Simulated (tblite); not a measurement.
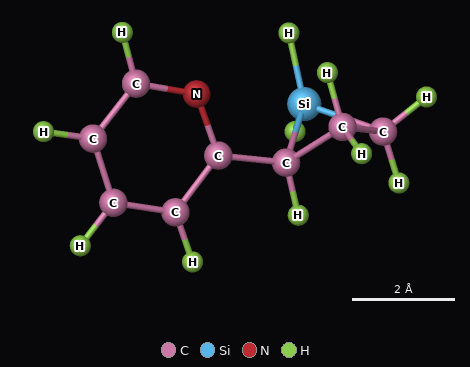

Fig. 1: The starting structure (ball-and-stick view, seen at a tilt).

# C8H11NSi: geometry relaxation (part 1 of 4)

C8H11NSi, computed with GFN2-xTB geometry optimisation, gas phase (tblite 0.8.0).

It belongs to a series of runs on one base structure; here: H on C replaced by 2-pyridyl.

Input
```
{"job": {"kind": "relax", "xc": "GFN2-xTB", "basis": "xTB"}, "charge": 0, "multiplicity": 1}
C      3.209700     0.232500     0.399600
C      2.756400    -1.077800     0.226900
C      1.421000    -1.341000     0.041500
C      0.530500    -0.243000     0.000600
C     -0.928300    -0.464000    -0.192800
C     -1.564600     0.474200    -1.211100
C     -2.882800     0.108800    -0.599600
Si    -2.044000     0.313300     1.073500
N      1.010300     1.014400     0.174700
C      2.306200     1.289600     0.372100
H      4.269700     0.426500     0.555700
H      3.441400    -1.909400     0.262500
H      1.032900    -2.359800    -0.083300
H     -1.202500    -1.533000    -0.325700
H     -1.400400     0.212800    -2.265700
H     -1.322400     1.533900    -0.916300
H     -3.220900    -0.932700    -0.760000
H     -3.716800     0.798800    -0.804400
H     -1.803100     1.703200     1.418900
H     -2.517100    -0.563900     2.136500
H      2.615800     2.333400     0.495900
```

The first line tells a small driver script what to run in tblite; the rest is the geometry in Å.

Hardware: 1 CPU thread, shared host.

Run as:
```bash
OMP_NUM_THREADS=1 python <driver script> task.json out
```

What the program printed
```
step      E/eV     max force
  0    -743.25252    3.359
  1    -743.59360    1.260
  2    -743.77102    1.029
  3    -743.89878    1.045
  4    -743.95041    0.719
  5    -743.99809    0.504
  6    -744.03283    0.481
  7    -744.05974    0.526
  8    -744.07917    0.351
  9    -744.09420    0.284
 10    -744.10860    0.344
 11    -744.12372    0.367
 12    -744.14016    0.344
 13    -744.15593    0.285
 14    -744.16814    0.275
 15    -744.17772    0.225
 16    -744.18724    0.239
 17    -744.19700    0.224
 18    -744.20643    0.198
 19    -744.21494    0.225
 20    -744.22261    0.180
 21    -744.23014    0.204
 22    -744.23788    0.202
 23    -744.24532    0.250
 24    -744.25168    0.205
 25    -744.25677    0.149
 26    -744.26093    0.139
 27    -744.26492    0.181
 28    -744.26945    0.216
 29    -744.27463    0.180
 30    -744.27965    0.208
 31    -744.28348    0.156
 32    -744.28607    0.116
 33    -744.28808    0.103
 34    -744.28994    0.146
 35    -744.29237    0.134
 36    -744.29688    0.170
 37    -744.30068    0.188
 38    -744.30603    0.141
 39    -744.31027    0.126
 40    -744.31313    0.119
 41    -744.31521    0.103
 42    -744.31762    0.091
 43    -744.32035    0.105
 44    -744.32301    0.105
 45    -744.32550    0.147
 46    -744.32831    0.156
 47    -744.33173    0.136
 48    -744.33506    0.124
 49    -744.33737    0.120
 50    -744.33867    0.112
 51    -744.33934    0.098
 52    -744.34033    0.090
 53    -744.34116    0.068
 54    -744.34215    0.054
 55    -744.34250    0.054
 56    -744.34319    0.049
 57    -744.34357    0.043
 58    -744.34389    0.044
 59    -744.34412    0.039
 60    -744.34434    0.034
 61    -744.34453    0.031
 62    -744.34471    0.029
 63    -744.34489    0.033
 64    -744.34510    0.032
 65    -744.34531    0.036
 66    -744.34547    0.028
 67    -744.34559    0.025
 68    -744.34570    0.022
 69    -744.34580    0.023
 70    -744.34589    0.020
 71    -744.34596    0.018
 72    -744.34600    0.016
 73    -744.34604    0.013
 74    -744.34608    0.011
 75    -744.34611    0.013
 76    -744.34614    0.014
 77    -744.34617    0.012
 78    -744.34619    0.012
 79    -744.34621    0.009
```

Trajectory as extended XYZ (Å, eV, eV/Å), 39 of the 80 frames kept, from step=0 to step=79
```
21
Properties=species:S:1:pos:R:3:forces:R:3 step=0 energy=-743.25252
C     3.2097    0.2325    0.3996    0.4190   0.1370   0.0380
C     2.7564   -1.0778    0.2269    0.2330   0.1850   0.1950
C     1.4210   -1.3410    0.0415   -0.7550   0.3670  -0.1160
C     0.5305   -0.2430    0.0006    1.5240  -0.0270   0.1980
C    -0.9283   -0.4640   -0.1928    3.3570   0.1080   0.0560
C    -1.5646    0.4742   -1.2111   -0.0200  -0.5560   0.0040
C    -2.8828    0.1088   -0.5996   -3.1130   1.2180  -0.0570
Si   -2.0440    0.3133    1.0735   -1.0130  -0.2160   1.3790
N     1.0103    1.0144    0.1747   -0.6360  -0.1010  -0.0890
C     2.3062    1.2896    0.3721   -0.8070  -1.4340  -0.2820
H     4.2697    0.4265    0.5557   -0.2260  -0.0980  -0.0490
H     3.4414   -1.9094    0.2625    0.2490   0.0240  -0.0040
H     1.0329   -2.3598   -0.0833    0.2820   0.5020   0.0590
H    -1.2025   -1.5330   -0.3257    0.5750   0.7200  -0.2300
H    -1.4004    0.2128   -2.2657    0.0170   0.4080   0.2880
H    -1.3224    1.5339   -0.9163    0.0430  -1.0430  -1.0210
H    -3.2209   -0.9327   -0.7600    0.1850   0.7050  -0.2520
H    -3.7168    0.7988   -0.8044   -0.0450  -0.3400  -0.3470
H    -1.8031    1.7032    1.4189    0.0750  -0.0680   0.0930
H    -2.5171   -0.5639    2.1365    0.0290   0.0280   0.2020
H     2.6158    2.3334    0.4959   -0.3760  -0.5200  -0.0650
21
Properties=species:S:1:pos:R:3:forces:R:3 step=2 energy=-743.77102
C     3.2184    0.2287    0.3995   -0.2340  -0.0690  -0.0420
C     2.7595   -1.0740    0.2331    0.4730  -0.2730   0.1240
C     1.4200   -1.3336    0.0406    0.5320  -0.0840   0.0610
C     0.5732   -0.2408    0.0052    0.1140   0.0810  -0.0570
C    -0.8475   -0.4525   -0.1878   -0.5160   0.3100   0.2410
C    -1.5731    0.4520   -1.2000   -0.2150  -0.3360   0.2360
C    -2.9468    0.1365   -0.5917    0.2910   0.1420   0.3710
Si   -2.0732    0.3032    1.0997   -0.1390  -0.1580  -0.2330
N     0.9953    1.0149    0.1727   -0.0080   0.2020  -0.0060
C     2.2811    1.2553    0.3640    0.1940  -0.0380  -0.0050
H     4.2657    0.4248    0.5546    0.0550   0.0420  -0.0030
H     3.4499   -1.9079    0.2624    0.1310   0.0830   0.0080
H     1.0413   -2.3431   -0.0817    0.1030   0.2150   0.0090
H    -1.1771   -1.5055   -0.3335    0.7690   0.5500  -0.0970
H    -1.4003    0.2255   -2.2578   -0.1090   0.0640   0.2000
H    -1.3203    1.4983   -0.9536    0.0610  -0.4250  -0.6600
H    -3.2182   -0.9077   -0.7695   -0.2000   0.3530  -0.1970
H    -3.7374    0.8022   -0.8224   -0.8000   0.4270  -0.4870
H    -1.8005    1.7006    1.4232    0.0100  -0.1860   0.1120
H    -2.5184   -0.5671    2.1499   -0.1160  -0.2350   0.5130
H     2.5993    2.3071    0.4926   -0.3980  -0.6650  -0.0910
21
Properties=species:S:1:pos:R:3:forces:R:3 step=4 energy=-743.95041
C     3.2185    0.2209    0.3983    0.0310   0.0280   0.0220
C     2.7805   -1.0836    0.2419    0.3940  -0.1210   0.0250
C     1.4487   -1.3304    0.0438   -0.1690   0.1240  -0.0170
C     0.5956   -0.2347    0.0044   -0.3420   0.0110  -0.0150
C    -0.8321   -0.4307   -0.1710   -0.6780   0.1120   0.2130
C    -1.5879    0.4270   -1.1855   -0.1040   0.2230  -0.1290
C    -2.9730    0.1627   -0.5739    0.0940   0.1370  -0.1790
Si   -2.0956    0.2897    1.1072    0.0010  -0.0790   0.0950
N     0.9909    1.0235    0.1713    0.0980  -0.0880  -0.0390
C     2.2745    1.2356    0.3591    0.3540  -0.0520   0.0310
H     4.2642    0.4267    0.5535    0.0480   0.0970   0.0060
H     3.4668   -1.9075    0.2634    0.3390  -0.1740   0.0500
H     1.0507   -2.3256   -0.0807    0.0730  -0.0110  -0.0080
H    -1.1225   -1.4668   -0.3427    0.4120  -0.1810  -0.0330
H    -1.4077    0.2317   -2.2434   -0.2100  -0.3630   0.0180
H    -1.3153    1.4615   -1.0073    0.1010   0.2680  -0.2090
H    -3.2296   -0.8759   -0.7847   -0.3390   0.1640  -0.0590
H    -3.7840    0.8219   -0.8560   -0.0470   0.0370  -0.1460
H    -1.7991    1.6874    1.4318   -0.0300  -0.2450   0.1080
H    -2.5246   -0.5802    2.1834   -0.0380  -0.0730   0.2450
H     2.5721    2.2638    0.4868    0.0140   0.1880   0.0200
21
Properties=species:S:1:pos:R:3:forces:R:3 step=6 energy=-744.03283
C     3.2284    0.2143    0.3998    0.0790  -0.0250   0.0210
C     2.8036   -1.0953    0.2459   -0.0310   0.0040  -0.0650
C     1.4606   -1.3201    0.0453   -0.3470   0.0260  -0.0460
C     0.5842   -0.2292    0.0045    0.1080  -0.0200   0.1590
C    -0.8598   -0.4143   -0.1502    0.3180  -0.1850  -0.1600
C    -1.6023    0.4299   -1.1867   -0.0040   0.2070  -0.0740
C    -2.9858    0.1867   -0.5775   -0.2360   0.0790  -0.1260
Si   -2.1109    0.2764    1.1197   -0.3160  -0.1040   0.1450
N     0.9994    1.0220    0.1686   -0.0450  -0.0790  -0.0240
C     2.2846    1.2250    0.3573    0.1310  -0.0310  -0.0040
H     4.2668    0.4347    0.5535    0.2170   0.1020   0.0420
H     3.4997   -1.9202    0.2675    0.0730   0.0000   0.0340
H     1.0605   -2.3177   -0.0807    0.0930   0.0290   0.0060
H    -1.0687   -1.4606   -0.3497   -0.0190  -0.2700   0.0030
H    -1.4263    0.2083   -2.2360   -0.1840  -0.4340  -0.0950
H    -1.3058    1.4620   -1.0491    0.0490   0.3330  -0.0540
H    -3.2587   -0.8477   -0.7963   -0.2400   0.1230  -0.0110
H    -3.8086    0.8339   -0.8822    0.1880   0.0350   0.0160
H    -1.8002    1.6645    1.4444   -0.0150  -0.1070   0.1540
H    -2.5301   -0.5910    2.2163    0.0050   0.0340   0.0460
H     2.5605    2.2554    0.4853    0.1750   0.2840   0.0340
21
Properties=species:S:1:pos:R:3:forces:R:3 step=8 energy=-744.07917
C     3.2415    0.2087    0.4023    0.0090   0.0300  -0.0050
C     2.8119   -1.1034    0.2436   -0.0500   0.1740  -0.0180
C     1.4589   -1.3140    0.0454    0.0510  -0.0850   0.0340
C     0.5788   -0.2264    0.0132    0.2270   0.0250   0.0890
C    -0.8679   -0.4145   -0.1472    0.2930  -0.0800  -0.1750
C    -1.6103    0.4425   -1.1919    0.0860  -0.1170   0.0140
C    -2.9995    0.2045   -0.5851   -0.0320   0.0040   0.0650
Si   -2.1371    0.2617    1.1298   -0.1420  -0.0810  -0.1630
N     1.0086    1.0202    0.1670   -0.0100   0.0650   0.0510
C     2.2964    1.2223    0.3562    0.0620   0.0850   0.0100
H     4.2805    0.4455    0.5560    0.0920  -0.0120   0.0240
H     3.5227   -1.9269    0.2719   -0.2150   0.1630  -0.0140
H     1.0707   -2.3134   -0.0807    0.0010  -0.0520  -0.0070
H    -1.0366   -1.4724   -0.3538   -0.1950  -0.0430  -0.0160
H    -1.4503    0.1665   -2.2356   -0.1470  -0.2030   0.0430
H    -1.2976    1.4821   -1.0785   -0.0530  -0.0430  -0.0710
H    -3.2929   -0.8236   -0.8047   -0.1210   0.0620  -0.0450
H    -3.8147    0.8472   -0.8980    0.0640   0.2270   0.0290
H    -1.8023    1.6427    1.4626   -0.0360  -0.0870   0.1590
H    -2.5340   -0.5967    2.2410   -0.0310   0.0110   0.0120
H     2.5642    2.2645    0.4861    0.1450  -0.0440  -0.0150
21
Properties=species:S:1:pos:R:3:forces:R:3 step=10 energy=-744.10860
C     3.2518    0.2111    0.4038   -0.0190   0.0740  -0.0190
C     2.8133   -1.0986    0.2410    0.0690   0.1820   0.0610
C     1.4614   -1.3148    0.0481    0.1650  -0.0210   0.0610
C     0.5881   -0.2243    0.0235   -0.0090   0.0530  -0.0790
C    -0.8562   -0.4200   -0.1557   -0.1620   0.0510   0.0840
C    -1.6097    0.4425   -1.1950   -0.0100  -0.2170   0.0150
C    -3.0092    0.2157   -0.5873    0.1290  -0.0060  -0.0150
Si   -2.1602    0.2472    1.1255    0.2180  -0.0390  -0.1130
N     1.0172    1.0243    0.1703    0.0340  -0.0010   0.0670
C     2.3065    1.2257    0.3562    0.0680   0.1220   0.0410
H     4.2942    0.4506    0.5590   -0.0440  -0.0790  -0.0060
H     3.5222   -1.9200    0.2736   -0.1460   0.0800  -0.0340
H     1.0771   -2.3150   -0.0813   -0.0100  -0.0380   0.0000
H    -1.0310   -1.4830   -0.3575   -0.1140   0.1350  -0.0360
H    -1.4757    0.1260   -2.2326   -0.0730  -0.0210   0.0670
H    -1.2964    1.4909   -1.1012   -0.0800  -0.3180  -0.1030
H    -3.3229   -0.8047   -0.8131   -0.0700   0.0370  -0.0740
H    -3.8120    0.8713   -0.9046    0.0650   0.2460   0.0630
H    -1.8067    1.6220    1.4851   -0.0700  -0.1430   0.1100
H    -2.5387   -0.5991    2.2560   -0.0490   0.0060  -0.0610
H     2.5780    2.2692    0.4856    0.1100  -0.1020  -0.0300
21
Properties=species:S:1:pos:R:3:forces:R:3 step=12 energy=-744.14016
C     3.2635    0.2226    0.4046   -0.0020  -0.0150  -0.0090
C     2.8184   -1.0823    0.2424    0.0420   0.0210   0.0770
C     1.4717   -1.3147    0.0549   -0.0600   0.1070  -0.0070
C     0.6002   -0.2208    0.0298   -0.1960   0.0440  -0.1160
C    -0.8475   -0.4234   -0.1592   -0.2780   0.0580   0.1950
C    -1.6109    0.4258   -1.1979   -0.1360  -0.1220  -0.0720
C    -3.0168    0.2292   -0.5917    0.0470  -0.0100  -0.0420
Si   -2.1714    0.2270    1.1165    0.3040  -0.0100   0.1230
N     1.0295    1.0297    0.1792   -0.0340  -0.0990   0.0090
C     2.3200    1.2342    0.3586   -0.0130   0.0470   0.0390
H     4.3071    0.4505    0.5620   -0.0230  -0.0420  -0.0200
H     3.5116   -1.9063    0.2730    0.1220  -0.0960  -0.0160
H     1.0851   -2.3176   -0.0814    0.0770   0.1030   0.0370
H    -1.0336   -1.4847   -0.3646    0.0160   0.1300  -0.0050
H    -1.5096    0.0777   -2.2254    0.0490   0.0130  -0.0630
H    -1.3009    1.4755   -1.1358   -0.0130  -0.2910  -0.0860
H    -3.3627   -0.7788   -0.8287   -0.0580   0.0550  -0.0720
H    -3.8010    0.9169   -0.9062    0.1930   0.1130   0.1300
H    -1.8170    1.5877    1.5197   -0.0530  -0.0770   0.0600
H    -2.5477   -0.6008    2.2667   -0.0460  -0.0170  -0.1560
H     2.6031    2.2697    0.4831    0.0620   0.0860  -0.0080
21
Properties=species:S:1:pos:R:3:forces:R:3 step=15 energy=-744.17772
C     3.2778    0.2344    0.4058   -0.0450  -0.0670   0.0300
C     2.8266   -1.0674    0.2512   -0.0470  -0.1110  -0.0120
C     1.4780   -1.3003    0.0612   -0.0570   0.0740  -0.0500
C     0.5977   -0.2124    0.0291    0.0210   0.0470   0.0470
C    -0.8580   -0.4222   -0.1493    0.1420  -0.0370  -0.1480
C    -1.6273    0.3913   -1.2106    0.0030  -0.0150  -0.0740
C    -3.0250    0.2459   -0.5945   -0.0410  -0.0340   0.1270
Si   -2.1629    0.2004    1.1185   -0.1070   0.0710   0.0640
N     1.0406    1.0326    0.1902   -0.0790   0.1080  -0.0430
C     2.3333    1.2458    0.3647   -0.0540  -0.0620  -0.0120
H     4.3233    0.4478    0.5634   -0.0010   0.0250  -0.0260
H     3.5146   -1.8988    0.2714    0.0890  -0.0290   0.0160
H     1.1054   -2.3074   -0.0766    0.0280   0.0760   0.0340
H    -1.0311   -1.4764   -0.3720    0.0360  -0.1120   0.0920
H    -1.5461    0.0130   -2.2264    0.1040  -0.0720  -0.1230
H    -1.3051    1.4291   -1.1930    0.0710   0.0390  -0.0500
H    -3.4231   -0.7362   -0.8566   -0.0840   0.0580   0.0150
H    -3.7656    0.9881   -0.8934    0.1570   0.0240   0.1590
H    -1.8342    1.5401    1.5728    0.0350   0.1520   0.0560
H    -2.5655   -0.6097    2.2648   -0.0580  -0.1560  -0.1010
H     2.6375    2.2793    0.4789   -0.1130   0.0220  -0.0020
21
Properties=species:S:1:pos:R:3:forces:R:3 step=17 energy=-744.19700
C     3.2806    0.2339    0.4089   -0.0580   0.0300   0.0270
C     2.8280   -1.0688    0.2558    0.0310   0.0350  -0.0360
C     1.4765   -1.2860    0.0601    0.1320  -0.0470   0.0280
C     0.5933   -0.2024    0.0301    0.1320   0.0270   0.0030
C    -0.8594   -0.4238   -0.1534    0.1030  -0.0310  -0.1050
C    -1.6368    0.3707   -1.2249    0.1430  -0.0070  -0.0040
C    -3.0282    0.2499   -0.5858    0.0920   0.0110  -0.0180
Si   -2.1605    0.1940    1.1253   -0.0860   0.0880  -0.0990
N     1.0395    1.0419    0.1922    0.0090   0.1190  -0.0280
C     2.3350    1.2490    0.3676   -0.0040  -0.0180  -0.0240
H     4.3300    0.4478    0.5612   -0.1050   0.0170  -0.0260
H     3.5252   -1.8991    0.2717   -0.0870   0.0640   0.0170
H     1.1184   -2.2944   -0.0707   -0.1190  -0.0570  -0.0160
H    -1.0268   -1.4806   -0.3670    0.0590  -0.1300   0.1100
H    -1.5539   -0.0251   -2.2386    0.0190  -0.0440   0.0330
H    -1.3012    1.4045   -1.2267    0.0370   0.0630  -0.0560
H    -3.4619   -0.7096   -0.8697   -0.0940   0.0410   0.0920
H    -3.7304    1.0282   -0.8694   -0.0140   0.0630   0.1220
H    -1.8406    1.5289    1.6050    0.0390   0.1190   0.0280
H    -2.5807   -0.6291    2.2513   -0.0600  -0.1940  -0.0420
H     2.6453    2.2870    0.4765   -0.1670  -0.1490  -0.0070
21
Properties=species:S:1:pos:R:3:forces:R:3 step=19 energy=-744.21494
C     3.2798    0.2354    0.4137   -0.0260   0.0970  -0.0140
C     2.8314   -1.0670    0.2582    0.0360   0.0860  -0.0230
C     1.4807   -1.2753    0.0606    0.0820  -0.0840   0.0580
C     0.5973   -0.1904    0.0304    0.0450  -0.0910  -0.0810
C    -0.8523   -0.4285   -0.1631   -0.0370  -0.0120   0.1210
C    -1.6368    0.3492   -1.2402    0.1100   0.0080   0.0450
C    -3.0261    0.2552   -0.5801    0.1220   0.0960  -0.1630
Si   -2.1619    0.1934    1.1273    0.0810   0.0050  -0.0710
N     1.0380    1.0568    0.1916    0.0350  -0.0820  -0.0420
C     2.3350    1.2513    0.3690   -0.0060   0.0230  -0.0190
H     4.3296    0.4491    0.5572   -0.0840   0.0460   0.0020
H     3.5299   -1.8954    0.2732   -0.0950   0.0440   0.0160
H     1.1232   -2.2838   -0.0657   -0.1610  -0.0660  -0.0390
H    -1.0191   -1.4934   -0.3534    0.1120  -0.0050   0.0950
H    -1.5598   -0.0668   -2.2493   -0.0350  -0.0110   0.1250
H    -1.2948    1.3826   -1.2644    0.0170   0.0020  -0.0530
H    -3.5075   -0.6789   -0.8757   -0.0340   0.0880   0.1330
H    -3.6930    1.0730   -0.8344   -0.0790   0.0320   0.0450
H    -1.8447    1.5256    1.6394    0.0060  -0.0340  -0.0350
H    -2.6001   -0.6621    2.2311   -0.0090  -0.0950  -0.1190
H     2.6425    2.2869    0.4740   -0.0830  -0.0480   0.0180
21
Properties=species:S:1:pos:R:3:forces:R:3 step=21 energy=-744.23014
C     3.2776    0.2418    0.4162    0.0090   0.0330  -0.0540
C     2.8365   -1.0608    0.2582   -0.0560   0.0000   0.0000
C     1.4880   -1.2737    0.0642   -0.1000  -0.0480  -0.0080
C     0.6047   -0.1874    0.0262   -0.0690  -0.1410  -0.0340
C    -0.8453   -0.4330   -0.1630   -0.0430   0.0060   0.1380
C    -1.6292    0.3342   -1.2485   -0.0190   0.0170   0.0430
C    -3.0188    0.2676   -0.5851    0.0020   0.1120   0.0130
Si   -2.1606    0.1931    1.1252    0.1100  -0.0630   0.0180
N     1.0379    1.0618    0.1870   -0.0290  -0.1810  -0.0640
C     2.3331    1.2532    0.3680   -0.0440   0.0320  -0.0190
H     4.3242    0.4548    0.5545    0.0470   0.0930   0.0370
H     3.5286   -1.8899    0.2760    0.0210  -0.0170   0.0180
H     1.1158   -2.2792   -0.0644   -0.0570  -0.0110  -0.0140
H    -1.0027   -1.5041   -0.3355    0.0720   0.0660   0.0570
H    -1.5663   -0.1003   -2.2487   -0.0070  -0.0340   0.0730
H    -1.2871    1.3674   -1.2983    0.0540  -0.0450  -0.0170
H    -3.5446   -0.6473   -0.8703    0.0710   0.1210   0.0910
H    -3.6711    1.1086   -0.8058   -0.0150   0.0030  -0.0570
H    -1.8468    1.5212    1.6629   -0.0120  -0.1290  -0.0660
H    -2.6154   -0.6951    2.2071    0.0450   0.0190  -0.1980
H     2.6327    2.2840    0.4737    0.0200   0.1670   0.0430
21
Properties=species:S:1:pos:R:3:forces:R:3 step=23 energy=-744.24532
C     3.2769    0.2506    0.4146    0.0000  -0.0360  -0.0500
C     2.8388   -1.0541    0.2583   -0.0820  -0.0630   0.0050
C     1.4910   -1.2770    0.0676   -0.1070  -0.0110  -0.0660
C     0.6079   -0.1936    0.0206   -0.0570  -0.0210   0.0750
C    -0.8424   -0.4366   -0.1538    0.0230  -0.0060  -0.0660
C    -1.6231    0.3199   -1.2527   -0.1020   0.0090   0.0270
C    -3.0117    0.2899   -0.5878   -0.1050   0.0710   0.2150
Si   -2.1534    0.1872    1.1227   -0.0130  -0.0300   0.0450
N     1.0374    1.0552    0.1782   -0.0470  -0.0100  -0.0330
C     2.3292    1.2583    0.3652   -0.0230   0.0220  -0.0360
H     4.3221    0.4677    0.5547    0.0560   0.0770   0.0380
H     3.5284   -1.8845    0.2803    0.0690  -0.0100   0.0180
H     1.1045   -2.2769   -0.0644    0.0550  -0.0430   0.0170
H    -0.9799   -1.5099   -0.3144   -0.0620   0.0050   0.0060
H    -1.5757   -0.1386   -2.2410    0.0190  -0.0630   0.0180
H    -1.2750    1.3487   -1.3357    0.1010  -0.0570   0.0310
H    -3.5778   -0.6052   -0.8590    0.1400   0.0920   0.0290
H    -3.6526    1.1469   -0.7845    0.0750   0.0140  -0.1220
H    -1.8498    1.5049    1.6827    0.0160  -0.0900  -0.0340
H    -2.6275   -0.7270    2.1716    0.0480   0.0190  -0.1430
H     2.6239    2.2911    0.4763   -0.0050   0.1310   0.0250
```

Timing: the GFN2-xTB geometry optimisation behind this (21 atoms in its input) took 1.3 s of wall time on one thread of Arm Neoverse N1, with a peak memory of 0.18 GiB. The machine was shared, so the time is rough.
